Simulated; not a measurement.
## Na(110) film, 1 layer, flat: channels in plane against thickness

Aim: the ballistic channels of flat films against thickness, first Na(110) film, 1 layer, flat.

Method: plane-wave DFT, PBE, PAW files; ballistic transport by layer matching (Landauer), zero bias.

## (1) Set-up

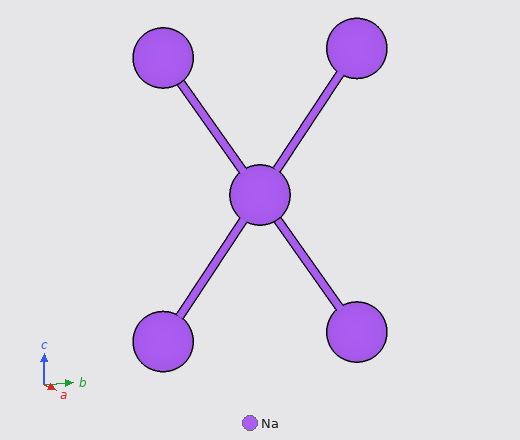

The cell as given, from the side, with the c axis up (sodium purple). Some periodic images of atoms are drawn too.

The cell holds 2 atoms: 2 Na. Cell: a = 11.000 Å, b = 4.291 Å, c = 6.068 Å, α = 90.0°, β = 90.0°, γ = 90.0°. It derives from Na. Vacuum lies along a. The structure's axis is c.

As a file:

```cif
data_structure
_symmetry_space_group_name_H-M 'P 1'
_symmetry_Int_Tables_number 1
_cell_length_a 11.0000
_cell_length_b 4.2906
_cell_length_c 6.0678
_cell_angle_alpha 90.000
_cell_angle_beta 90.000
_cell_angle_gamma 90.000
_cell_volume 286.38
loop_
_atom_site_label
_atom_site_type_symbol
_atom_site_fract_x
_atom_site_fract_y
_atom_site_fract_z
_atom_site_occupancy
Na1 Na 0.40909 0.00000 0.00000 1
Na2 Na 0.40909 0.50000 0.50000 1
```

## (2) With 1 layer

Vacuum lies along the first vector, which takes one k-point, and the current runs in the film's plane. One period is a perfect wire, so its channels are the result. Energies from -0.27 to 0.27 eV in steps of 0.036 eV cover the slope of the Fermi function at 300 K, so the program can form a conductance.

File input.yaml:

```yaml
crystal:
  lattice:
    - [11.0, 0.0, 0.0]
    - [0.0, 4.2906, 0.0]
    - [0.0, 0.0, 6.0678247107]
  atoms:
    - { symbol: Na, position: [0.4090909091, 0.0, 0.0] }
    - { symbol: Na, position: [0.4090909091, 0.5, 0.5] }
kpoints:
  mp_grid: { grid: [1, 10, 7] }
hamiltonian:
  xc: pbe
scf:
  occupations: { method: fermi_dirac, width: 0.1 }
output:
  transmission:
    leads: [[0, 0]]
    kmesh: [1, 28]
    e_range: [-0.27, 0.27]
    de: 0.036
```

Command:

```console
$ dft run input.yaml --threads 4 --pin off --max-ram 8192MiB --backend cpu --events-out ev --progress --plain --runs-dir out
```

Numbers of over 12 decimals in the logs are rounded to 6 here.

What it wrote:

```text
Engine: dft, x86_64-unknown-linux-gnu
Pseudopotentials: kind: paw
Pseudopotential: Na, paw, valence charge 9, recommended cutoff 420 eV (normal), Na.paw
Functional definition: PBE
  parameter kappa = 0.804
  parameter beta = 0.066725
  exchange = pbe_x(kappa = kappa, mu = beta*pi^2/3)
  correlation = pbe_c(beta = beta)
Crystal: 2 atoms, lattice volume = 286.381 Å³
Basis set: ecut = 420 eV, 5611 PW (Γ)
Bands: 13, of which v1, the nominal top of the filled ones, is band 9 counted from 1 (8 counted from 0)
Symmetry: 16 space group operations
Space group: Cmmm (ITA 65), of the structure as read, at distance tolerance 6.6e-5 Å
k-points: 24 of 70
Non-local potential: Na, projectors of the file, l = 0: 3, l = 1: 2, l = 2: 1
PAW form: soft (Blöchl's): semilocal exchange-correlation on the pseudo side does not see the compensation charge
PAW one-centre angular grid: Na, 110 points (default); XC on 64 Gauss nodes
Initial density: superposition of atomic densities (neutral atoms: chi_scale 0, normalization atom), corrected by the library's trained network
Initial wavefunctions: pseudopotential atomic-orbital guess
Functional: x = pbe(κ = 0.804, μ = 0.219515), c = pbe(β = 0.066725)
SCF iter   1: F=—  HF=-2972.223815 eV  |F-HF|=—  |Δ(HF+E_count)|=         —  Δρ=2.94e-4  dr2=1.35e-3  ethr=1.77e-3  ⟨swp⟩=5.7  Hψ=1673  notcnv=0
preconditioner: auto → LDOS  [insulator: Δε(μ)=0.382 eV  Ē_g=3.049 eV  σ=0.100 eV  W_gap=0.74  n_scr=22 (ndim 8)  ℏωp=3.1 eV  f_vac=0.554  D(μ)=0.79/eV (n_scr^D=2)  ε∞_Penn≈2.0  β→1.0]
SCF iter   2: F=—  HF=-2972.227498 eV  |F-HF|=—  |Δ(HF+E_count)|=   3.68e-3  Δρ=2.22e-4  dr2=1.14e-4  ethr=7.53e-6  ⟨swp⟩=2.2  Hψ=811  notcnv=0
SCF iter   3: F=—  HF=-2972.227558 eV  |F-HF|=—  |Δ(HF+E_count)|=   5.99e-5  Δρ=1.62e-4  dr2=4.13e-5  ethr=6.35e-7  ⟨swp⟩=2.0  Hψ=534  notcnv=0
SCF iter   4: F=—  HF=-2972.227508 eV  |F-HF|=—  |Δ(HF+E_count)|=   4.99e-5  Δρ=2.25e-5  dr2=3.75e-6  ethr=2.29e-7  ⟨swp⟩=2.0  Hψ=526  notcnv=0
iter 5 did not close the SCF: its close was put off for the readings that it lacked (scf_convergence_deferred on its scf_iter line)
SCF iter   5: F=-2972.227508 eV  HF=-2972.227508 eV  |F-HF|=3.97e-9  |Δ(HF+E_count)|=   5.48e-7  Δρ=2.87e-6  dr2=4.12e-8  ethr=2.08e-8  ⟨swp⟩=1.9  Hψ=342  notcnv=0
SCF iter   6: F=-2972.227508 eV  HF=-2972.227508 eV  |F-HF|=5.71e-10  |Δ(HF+E_count)|=   9.52e-9  Δρ=2.66e-7  dr2=2.74e-10  ethr=2.29e-10  ⟨swp⟩=1.7  Hψ=1092  notcnv=0
SCF 1 converged in 6 iterations: F = -2972.227508 eV  dr2 = 2.74e-10
  greatest PAW one-centre occupation: 0.999 electrons in one spin orbital (limit 2), on the Na atom at site 1 (counted from 0), in its partial waves of l = 0
transmission: 16 of 120 steps passed
transmission: 24 of 120 steps passed
[...]
transmission: 120 of 120 steps passed
SCF converged after 6 iterations
Free energy (F): -2972.227508 eV
Harris-Foulkes:  -2972.227508 eV  (|F-HF|=5.71e-10)
Internal energy: -2972.197913 eV  (E = F + TS)
E sigma→0 (E₀):  -2972.212711 eV
Entropy (-TS):   -0.029596 eV (-14.798 meV/atom)
Fermi energy:    -1.559017 eV
--- Per-component energies (eV) ---
  E_band       = -547.751735
  E_kinetic    = 239.389189
  E_local      = -4372.966774  (includes V_loc(G=0)·N_el)
  E_nonlocal   = 230.030471
  E_hartree    = 1766.471888
  E_xc         = -75.597402
  E_vxc        = -97.079542  (∫ρ·V_xc dr)
  E_paw        = -526.395218  (= ΣΔE_a)
  E_vpaw       = -80.068981  (= ΣTr[D̂ρ^β])
  E_aug_tail   = -0.000060  (compensation charges beyond the density's cutoff)
  E_ewald      = -233.130007
  E_smearing   = -0.029596  (= −TS)
  E_closure    = 0.000000  (closes the sum)
  Σ components = -2972.227508   (vs F -2972.227508, Δ=0.00e0)
--- Band table (eV; the first three rows and the last of 24) ---
  k-point 0: bands = [... 5 lower, -26.8922, -26.8848, -26.8820, -3.4425, -0.7189, 0.3300, 0.6571, 0.9454]
  k-point 1: bands = [... 5 lower, -26.8917, -26.8860, -26.8825, -3.3570, -0.6379, -0.4587, 0.7404, 1.8701]
  k-point 2: bands = [... 5 lower, -26.8903, -26.8894, -26.8839, -3.1011, -1.3452, -0.3949, 0.9901, 1.3079]
  k-point 23: bands = [... 5 lower, -26.9038, -26.8838, -26.8838, -0.6716, -0.6716, -0.0162, -0.0162, 1.9936]
--- Transmission ---
  basis      : 419 plane waves across, 8 finite elements along
  points     : 15, standing for a mesh of 1 x 28
  filling    : by the input's occupations and mesh, since the crystals that have channels conduct as metals do. If one of these is a semiconductor, that mesh has misplaced its level
  energies   : 16 from -0.270000 to 0.270000 eV about the Fermi level, 0.036000 eV apart; the leads are filled to 0.000000 eV, and channels, transmission and decay are at 0.018000 eV
  crystal 0  : Na2, at the sites [0, 0], period 6.0678 Å: whole cells are its period
    offset         : up to 0.0000 Å between an atom of the period and one for which it stands
    filled         : 30.6 meV over the level at which it is neutral
    channels       : 9.642857e-1 a spin
    conductance    : 1.5809e14 S/m² at 300 K; may be off by some 0.0 % by where its bands' edges are placed, 12.3 % from the k-mesh, 0.3 % from the distance to neutral
    slowest decay  : 0.2055 /Å at (0.0000, 0.5000)
```

The job ended after 77 s (4 threads of AMD EPYC 9R45, shared host; peak memory 1.8 GiB).

Reading the cycles: dr2 is the Hartree energy of the density residual (eV), the measure of convergence; HF is the Harris–Foulkes estimate of the energy, which meets the free energy F at convergence.

Numbers from this step:

```
free energy                                    : -2972.2275 eV
energy at zero smearing                        : -2972.2127 eV
Fermi energy                                   : -1.559 eV
cell area                                      : 47.20 Å²
open channels per spin nearest the Fermi level : 0.9643
estimated errors of the lead's conductance     : 0, 12.3, 0.3 % (band edges, k-mesh, distance from neutral)
lead conductance per cell                      : 0.9630 G₀
```

Per spin. Open channels, zone mean, lead against energy, zero at the Fermi level:

```tsv
energy (eV)	open channels, zone mean, lead
-0.270	0.893
-0.234	0.893
-0.198	0.893
-0.162	0.893
-0.126	0.893
-0.090	0.964
-0.054	0.964
-0.018	0.964
0.018	0.964
0.054	0.964
0.090	0.964
0.126	0.964
0.162	0.964
0.198	1.04
0.234	1.04
0.270	1.04
```

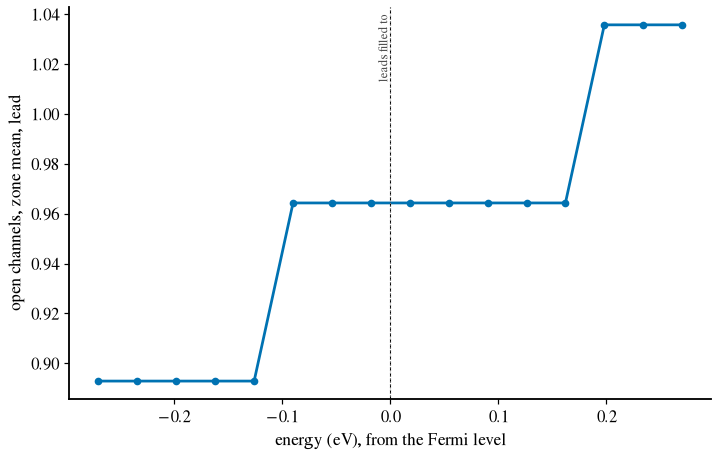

Open channels, zone mean, lead, plotted against energy.

The program's largest error estimate for it is 12 %, from the k-mesh.

## (3) With 2 layers, thickness 6.068 A

The film grows to 2 layers.

System of this step: Na(110) film, 2 layers, flat. The cell holds 4 atoms: 4 Na. Cell: a = 14.034 Å, b = 4.291 Å, c = 6.068 Å, α = 90.0°, β = 90.0°, γ = 90.0°. It derives from Na. Vacuum lies along a. The structure's axis is c.

input.yaml, the sections that differ from step 2:

```yaml
crystal:
  lattice:
    - [14.0339123554, 0.0, 0.0]
    - [0.0, 4.2906, 0.0]
    - [0.0, 0.0, 6.0678247107]
  atoms:
    - { symbol: Na, position: [0.3206518529, 0.0, 0.0] }
    - { symbol: Na, position: [0.3206518529, 0.5, 0.5] }
    - { symbol: Na, position: [0.5368362125, 0.5, 0.0] }
    - { symbol: Na, position: [0.5368362125, 0.0, 0.5] }
# kpoints, hamiltonian, scf, output: as in step 2
```

What it wrote:

```text
[...]
Crystal: 4 atoms, lattice volume = 365.367 Å³
Basis set: ecut = 420 eV, 7173 PW (Γ)
Bands: 22, of which v1, the nominal top of the filled ones, is band 18 counted from 1 (17 counted from 0)
Symmetry: 16 space group operations
[...]
k-points: 24 of 70
[...]
k-point 23: bands = [... 14 lower, -26.0527, -26.0527, -0.7354, -0.7354, -0.1839, -0.1839, 0.8576, 0.8576]
--- Transmission ---
  basis      : 533 plane waves across, 8 finite elements along
  points     : 15, standing for a mesh of 1 x 28
[...]
crystal 0  : Na4, at the sites [0, 0], period 6.0678 Å: whole cells are its period
[...]
filled         : 2.4 meV over the level at which it is neutral
    channels       : 1.857143e0 a spin
[...]
[key lines of the parts left out:]
SCF converged after 6 iterations
Free energy (F): -5945.026599 eV
Fermi energy:    -0.900702 eV
```

Run time: 2.6 min. Hardware: 4 threads; peak memory 2.8 GiB; 10 min of CPU time.

This step gave:

```
free energy                                    : -5945.0266 eV
energy at zero smearing                        : -5944.9945 eV
Fermi energy                                   : -0.9007 eV
cell area                                      : 60.21 Å²
open channels per spin nearest the Fermi level : 1.857
estimated errors of the lead's conductance     : 0, 8.3, 0.1 % (band edges, k-mesh, distance from neutral)
lead conductance per cell                      : 1.847 G₀
```

Per spin. Open channels, zone mean, lead against energy, zero at the Fermi level:

```tsv
energy (eV)	open channels, zone mean, lead
-0.270	1.71
-0.234	1.71
-0.198	1.79
-0.162	1.79
-0.126	1.79
-0.090	1.79
-0.054	1.79
-0.018	1.86
0.018	1.86
0.054	1.93
0.090	1.93
0.126	1.93
0.162	1.93
0.198	2
0.234	2
0.270	2
```

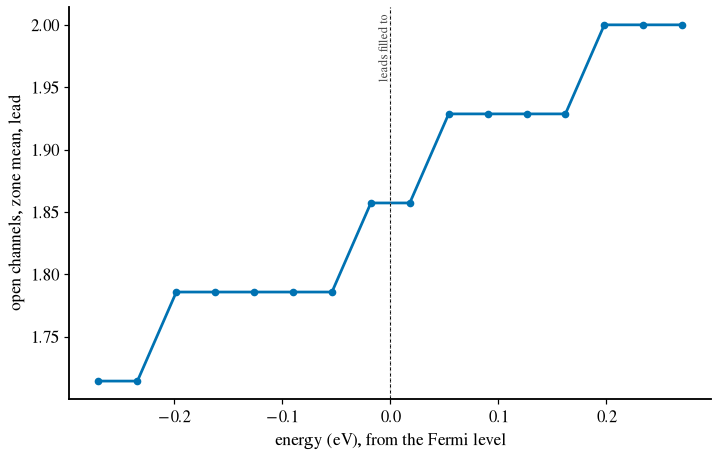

Open channels, zone mean, lead against energy.

The lead conductance per cell is 1.85 G₀, 1.9 times the 0.963 G₀ of the last finished run.

## (4) With 3 layers, thickness 9.102 A

The film grows to 3 layers.

System of this step: Na(110) film, 3 layers, flat. The cell holds 6 atoms: 6 Na. Its edges and angles: a = 17.068 Å, b = 4.291 Å, c = 6.068 Å, α = 90.0°, β = 90.0°, γ = 90.0°. It derives from Na. Vacuum lies along a. The structure's axis is c.

input.yaml, the sections that differ from step 3:

```yaml
crystal:
  lattice:
    - [17.0678247107, 0.0, 0.0]
    - [0.0, 4.2906, 0.0]
    - [0.0, 0.0, 6.0678247107]
  atoms:
    - { symbol: Na, position: [0.263653985, 0.0, 0.0] }
    - { symbol: Na, position: [0.263653985, 0.5, 0.5] }
    - { symbol: Na, position: [0.4414102256, 0.5, 0.0] }
    - { symbol: Na, position: [0.4414102256, 0.0, 0.5] }
    - { symbol: Na, position: [0.6191664661, 0.0, 0.0] }
    - { symbol: Na, position: [0.6191664661, 0.5, 0.5] }
# kpoints, hamiltonian, scf, output: as in step 3
```

What it wrote:

```text
[...]
Crystal: 6 atoms, lattice volume = 444.354 Å³
Basis set: ecut = 420 eV, 8699 PW (Γ)
Bands: 33, of which v1, the nominal top of the filled ones, is band 27 counted from 1 (26 counted from 0)
Symmetry: 16 space group operations
[...]
k-points: 24 of 70
[...]
k-point 23: bands = [... 23 lower, -25.4487, -0.5468, -0.5468, 0.0148, 0.0148, 0.2481, 0.2481, 0.9272, ... 2 higher]
--- Transmission ---
  basis      : 647 plane waves across, 8 finite elements along
  points     : 15, standing for a mesh of 1 x 28
[...]
crystal 0  : Na6, at the sites [0, 0], period 6.0678 Å: whole cells are its period
[...]
filled         : 19.9 meV over the level at which it is neutral
    channels       : 2.821429e0 a spin
[...]
[key lines of the parts left out:]
SCF converged after 6 iterations
Free energy (F): -8917.849053 eV
Fermi energy:    -0.458855 eV
```

The job ended after 4.9 min (4 threads; peak memory 4.1 GiB; 19 min of CPU time).

This step gave:

| Quantity | Value |
| --- | --- |
| free energy | -8917.8491 eV |
| energy at zero smearing | -8917.7898 eV |
| Fermi energy | -0.4589 eV |
| cell area | 73.23 Å² |
| open channels per spin nearest the Fermi level | 2.679 |
| estimated errors of the lead's conductance | 0, 5.5, 0.9 % (band edges, k-mesh, distance from neutral) |
| lead conductance per cell | 2.743 G₀ |

Per spin. Open channels, zone mean, lead against energy, zero at the Fermi level:

```tsv
energy (eV)	open channels, zone mean, lead
-0.270	2.46
-0.234	2.54
-0.198	2.61
-0.162	2.61
-0.126	2.68
-0.090	2.68
-0.054	2.68
-0.018	2.68
0.018	2.82
0.054	2.82
0.090	2.82
0.126	2.82
0.162	2.82
0.198	2.82
0.234	2.96
0.270	2.96
```

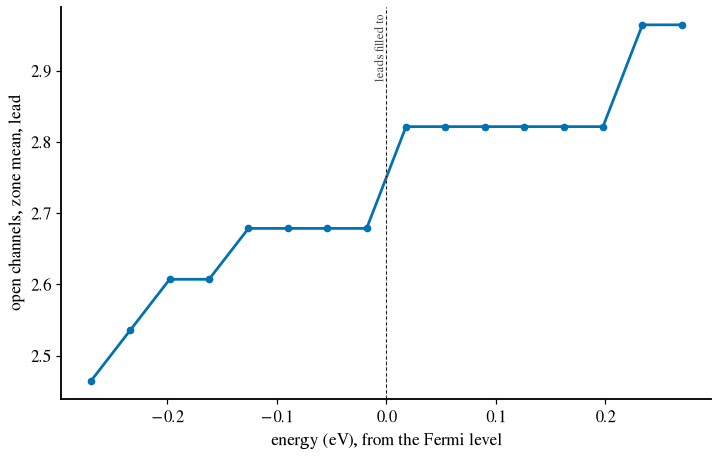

Open channels, zone mean, lead, plotted against energy.

The lead conductance per cell is 2.74 G₀, 49 % over the 1.85 G₀ of the last finished run.

## (5) With 4 layers, thickness 12.136 A

The film grows to 4 layers.

System of this step: Na(110) film, 4 layers, flat. The cell holds 8 atoms: 8 Na. Cell: a = 20.102 Å, b = 4.291 Å, c = 6.068 Å, α = 90.0°, β = 90.0°, γ = 90.0°. It derives from Na. Vacuum lies along a. The structure's axis is c.

input.yaml, the sections that differ from step 4:

```yaml
crystal:
  lattice:
    - [20.1017370661, 0.0, 0.0]
    - [0.0, 4.2906, 0.0]
    - [0.0, 0.0, 6.0678247107]
  atoms:
    - { symbol: Na, position: [0.2238612507, 0.0, 0.0] }
    - { symbol: Na, position: [0.2238612507, 0.5, 0.5] }
    - { symbol: Na, position: [0.3747891205, 0.5, 0.0] }
    - { symbol: Na, position: [0.3747891205, 0.0, 0.5] }
    - { symbol: Na, position: [0.5257169903, 0.0, 0.0] }
    - { symbol: Na, position: [0.5257169903, 0.5, 0.5] }
    - { symbol: Na, position: [0.6766448602, 0.5, 0.0] }
    - { symbol: Na, position: [0.6766448602, 0.0, 0.5] }
# kpoints, hamiltonian, scf, output: as in step 4
```

What it wrote:

```text
[...]
Crystal: 8 atoms, lattice volume = 523.341 Å³
Basis set: ecut = 420 eV, 10253 PW (Γ)
Bands: 44, of which v1, the nominal top of the filled ones, is band 36 counted from 1 (35 counted from 0)
Symmetry: 16 space group operations
[...]
k-points: 24 of 70
[...]
k-point 23: bands = [... 32 lower, -0.3274, -0.3274, 0.1769, 0.1769, 0.2413, 0.2413, 0.6830, 0.6830, ... 4 higher]
--- Transmission ---
  basis      : 765 plane waves across, 8 finite elements along
  points     : 15, standing for a mesh of 1 x 28
[...]
crystal 0  : Na8, at the sites [0, 0], period 6.0678 Å: whole cells are its period
[...]
filled         : 9.3 meV under the level at which it is neutral
    channels       : 3.642857e0 a spin
[...]
[key lines of the parts left out:]
SCF converged after 7 iterations
Free energy (F): -11890.689206 eV
Fermi energy:    -0.161118 eV
```

Elapsed: 7.8 min, on 4 threads; peak memory 5.6 GiB.

This step gave:

```
free energy                                    : -11890.6892 eV
energy at zero smearing                        : -11890.6156 eV
Fermi energy                                   : -0.1611 eV
cell area                                      : 86.25 Å²
open channels per spin nearest the Fermi level : 3.571
estimated errors of the lead's conductance     : 0, 3.1, 0.4 % (band edges, k-mesh, distance from neutral)
lead conductance per cell                      : 3.599 G₀
```

Per spin. The open channels, zone mean, lead by energy, zero at the Fermi level:

```tsv
energy (eV)	open channels, zone mean, lead
-0.270	3.29
-0.234	3.29
-0.198	3.36
-0.162	3.36
-0.126	3.36
-0.090	3.43
-0.054	3.5
-0.018	3.57
0.018	3.64
0.054	3.71
0.090	3.71
0.126	3.71
0.162	3.79
0.198	3.79
0.234	3.93
0.270	3.93
```

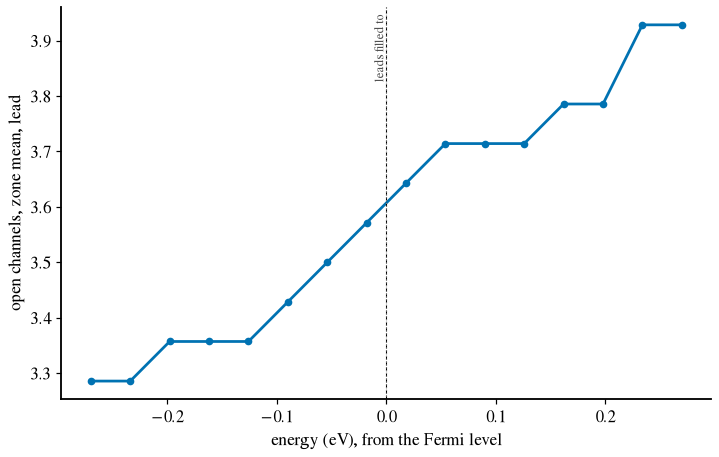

Open channels, zone mean, lead, plotted against energy.

The lead conductance per cell is 3.60 G₀, 31 % over the 2.74 G₀ of the last finished run.

(Continued in part 2 of 2.)

[Logs are printed without paths, hosts, clocks, repeated set-up lines and the standing remarks that a program may print on its own settings, such as how far it seeks lower states.]

[Hosts, paths, dates, database ids (printed as entryN), source tags and the programs' standing remarks are cut or masked in the printed files.]
